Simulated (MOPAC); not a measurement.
**CH4Cl2OSTi (SMILES C[S][Ti]([OH])([Cl])[Cl]) at PM7-HH**

Aim: the vertical ionisation energy of CH4Cl2OSTi at PM7-HH, from 2 runs. 

The calculation is run with MOPAC 23.2.5.

2 further runs of the same task are left out: 2 set aside as unsound or not needed.

## Step 1: Starting point

The species is CH4Cl2OSTi (10 atoms), meant as a singlet with charge 0. As SMILES, `C[S][Ti]([OH])([Cl])[Cl]`. The shape was relaxed beforehand at PM7-HH. This is one conformer, not always the lowest.

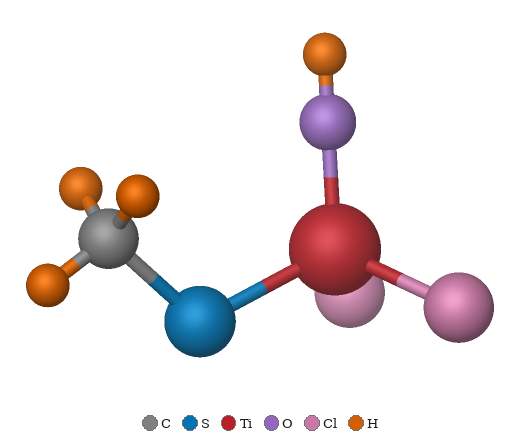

Viewed from a chosen angle; carbon grey, sulfur blue, titanium red, oxygen purple, chlorine pink, hydrogen orange.

## Step 2: Vibrational wavenumbers at PM7-HH

ch4cl2osti.mop

```
PM7-HH FORCE THERMO AUX(PRECISION=9) THREADS=1
CH4Cl2OSTi frequencies

C     -0.924100 1    -0.871809 1    -1.676698 1
S     -0.634910 1     0.821813 1    -1.037524 1
Ti     0.289858 1     0.922142 1     1.016613 1
O      0.562697 1    -0.691087 1     1.671157 1
Cl     2.185556 1     2.028346 1     0.825385 1
Cl    -1.084503 1     2.079883 1     2.290589 1
H     -1.641636 1    -1.427375 1    -1.034638 1
H     -1.365139 1    -0.745750 1    -2.694217 1
H      0.027279 1    -1.440641 1    -1.760036 1
H      0.711405 1    -1.545614 1     2.028305 1
```

Run with:

```console
$ mopac ch4cl2osti.mop
```

ch4cl2osti.out:

```text
MOPAC v23.2.5
PM7-HH CALCULATION RESULTS
[...]
           Empirical Formula: C H4 O S Ti Cl2  =    10 atoms
      MOLECULAR POINT GROUP   :   Cs
[...]
 DIPOLE           X         Y         Z       TOTAL
 POINT-CHG.    -3.278     0.156    -0.024     3.282
 HYBRID        -0.754     0.831    -0.011     1.122
 SUM           -4.032     0.987    -0.035     4.151
          GRADIENT NORM =   0.06238
[...]
         ENERGY IS NOT MEANINGFULL. ZERO POINT ENERGY PRINTED
[...]
 FREQUENCY           -53.49         C  1 -- S  2         +28.6% (-99.9%)      0.0%
[...]
 FREQUENCY            87.48         C  1 -- S  2         +26.2% (579.4%)      0.0%
[...]
 FREQUENCY          2617.87         C  1 -- H  8         +66.9% ( 85.1%)     99.4%
[...]
 FREQUENCY          2626.73         C  1 -- H  9         +49.2% ( 72.9%)     98.2%
[...]
 FREQUENCY          2767.43         O  4 -- H 10         +99.3% ( 99.9%)    100.0%
[...]
 FREQUENCY          2821.20         C  1 -- H  9         +34.2% ( 54.6%)     98.1%
[...]
   TEMP. (K)   PARTITION FUNCTION   H.O.F.    ENTHALPY  HEAT CAPACITY ENTROPY
                                   KCAL/MOL   CAL/MOLE    CAL/K/MOL  CAL/K/MOL
 298.00  VIB.     0.2444D+04                  4447.3112    24.2816    30.4266
         ROT.     0.7853D+06                   888.2803     2.9808    29.9548
         INT.     0.1919D+10                  5335.5915    27.2624    60.3814
         TRA.     0.2392D+28                  1480.4672     4.9680    41.5156
         TOT.                     -187.087    6816.0587    32.2304   101.8970
 200.00  VIB.     0.1745D+03                  2294.6124    19.4611    21.7309
         ROT.     0.4318D+06                   596.1613     2.9808    28.7661
[...]
           FORCE CONSTANT IN CARTESIAN COORDINATES (Millidynes/A)
    ATOM   CHEMICAL       X               Y               Z
   NUMBER   SYMBOL  FORCE CONSTANT  FORCE CONSTANT  FORCE CONSTANT
      1       C        4.534183        5.686568        5.691256
      2       S        3.624729        2.107492        0.310152
      3      Ti        4.084764        3.932784        2.678083
      4       O        3.944470        4.245620        0.688670
      5      Cl        0.747660        0.100587        1.408483
      6      Cl        0.782722        0.095676        1.378332
      7       H        1.096835        1.320086        2.984693
      8       H        0.927948        3.773502        0.638239
      9       H        1.133784        1.380059        2.887772
     10       H        2.185295        2.407755        0.233409
[...]
 * JOB ENDED NORMALLY *
[...]
```

Run time: 0.78 s. Hardware: 1 thread of Arm Neoverse N1, shared host.

## Step 3: The doublet cation: a single-point energy at PM7-HH

run.mop

```
PM7-HH CHARGE=1 DISP 1SCF DOUBLET THREADS=1 AUX(PRECISION=6)
CH4Cl2OSTi

C     -0.924100 1    -0.871809 1    -1.676698 1
S     -0.634910 1     0.821813 1    -1.037524 1
Ti     0.289858 1     0.922142 1     1.016613 1
O      0.562697 1    -0.691087 1     1.671157 1
Cl     2.185556 1     2.028346 1     0.825385 1
Cl    -1.084503 1     2.079883 1     2.290589 1
H     -1.641636 1    -1.427375 1    -1.034638 1
H     -1.365139 1    -0.745750 1    -2.694217 1
H      0.027279 1    -1.440641 1    -1.760036 1
H      0.711405 1    -1.545614 1     2.028305 1
```

Run with:

```console
$ mopac run.mop
```

run.out:

```text
MOPAC v23.2.5
PM7-HH CALCULATION RESULTS
[...]
           Empirical Formula: C H4 O S Ti Cl2  =    10 atoms
      MOLECULAR POINT GROUP   :   Cs
[...]
     SCF FIELD WAS ACHIEVED
[...]
                              SUM =          9.56477 KCAL/MOL = FINAL HEAT OF FORMATION
          TOTAL ENERGY            =      -1259.44194 EV
          ELECTRONIC ENERGY       =      -3911.16224 EV
          CORE-CORE REPULSION     =       2651.72030 EV
          COSMO AREA              =        167.07 SQUARE ANGSTROMS
          COSMO VOLUME            =        166.87 CUBIC ANGSTROMS
          IONIZATION POTENTIAL    =         14.473691 EV
          ALPHA SOMO LUMO (EV)    =        -14.615 -6.530
          BETA  SOMO LUMO (EV)    =        -14.474 -8.198
          NO. OF ALPHA ELECTRONS  =         19
          NO. OF BETA  ELECTRONS  =         18
          MOLECULAR WEIGHT        =        182.9080         POINT GROUP:  Cs
[...]
                             CARTESIAN COORDINATES
   1    C       -0.924100000    -0.871809000    -1.676698000
   2    S       -0.634910000     0.821813000    -1.037524000
   3   Ti        0.289858000     0.922142000     1.016613000
   4    O        0.562697000    -0.691087000     1.671157000
   5   Cl        2.185556000     2.028346000     0.825385000
   6   Cl       -1.084503000     2.079883000     2.290589000
   7    H       -1.641636000    -1.427375000    -1.034638000
   8    H       -1.365139000    -0.745750000    -2.694217000
   9    H        0.027279000    -1.440641000    -1.760036000
  10    H        0.711405000    -1.545614000     2.028305000
           Empirical Formula: C H4 O S Ti Cl2  =    10 atoms
[...]
              NET ATOMIC CHARGES AND DIPOLE CONTRIBUTIONS
  ATOM NO.   TYPE          CHARGE      No. of ELECS.   s-Pop       p-Pop       d-Pop
    1          C          -0.533489        4.5335     1.09516     3.43833
    2          S           0.481570        5.5184     1.84265     3.58230     0.09348
    3         Ti           0.415975        3.5840     0.65515     0.29969     2.62918
    4          O          -0.479264        6.4793     1.63145     4.84782
    5         Cl           0.038221        6.9618     1.98554     4.97482     0.00142
    6         Cl           0.037120        6.9629     1.98554     4.97593     0.00141
    7          H           0.211819        0.7882     0.78818
    8          H           0.218653        0.7813     0.78135
    9          H           0.211288        0.7887     0.78871
   10          H           0.398108        0.6019     0.60189
 DIPOLE           X         Y         Z       TOTAL
 POINT-CHG.    -2.065    -3.316    -4.537     5.987
 HYBRID         0.049    -1.071     0.137     1.081
 SUM           -2.016    -4.388    -4.400     6.533
[...]
                    (S**2)  =    0.765704
[...]
 * JOB ENDED NORMALLY *
[...]
```

Run time: 0.06 s. Hardware: 1 thread of Arm Neoverse N1, shared host.

## Step 4: Outcome

Level: PM7-HH.

| quantity | value |
| --- | --- |
| run 2, PM7-HH: heat of formation | -187.1 kcal/mol |
| run 2, PM7-HH: lowest harmonic wavenumber | 53i cm⁻¹ (imaginary) |
| run 2, PM7-HH: highest harmonic wavenumber | 2821 cm⁻¹ |
| doublet cation: total energy | -46.28364 Eh |
| doublet cation: HOMO energy (over α and β) | -14.47 eV |
| doublet cation: LUMO energy (over α and β) | -8.20 eV |
| doublet cation: dispersion energy | -4.56 kJ/mol |
| doublet cation: heat of formation | 9.6 kcal/mol |
| doublet cation: ⟨S²⟩ | 0.766 |
| vertical ionisation energy (to the doublet cation) | 8.528 eV |

What this shows: The vertical ionisation energy comes to 8.53 eV (823 kJ/mol). 1 mode is imaginary (lowest 53i cm⁻¹): a first-order saddle point.
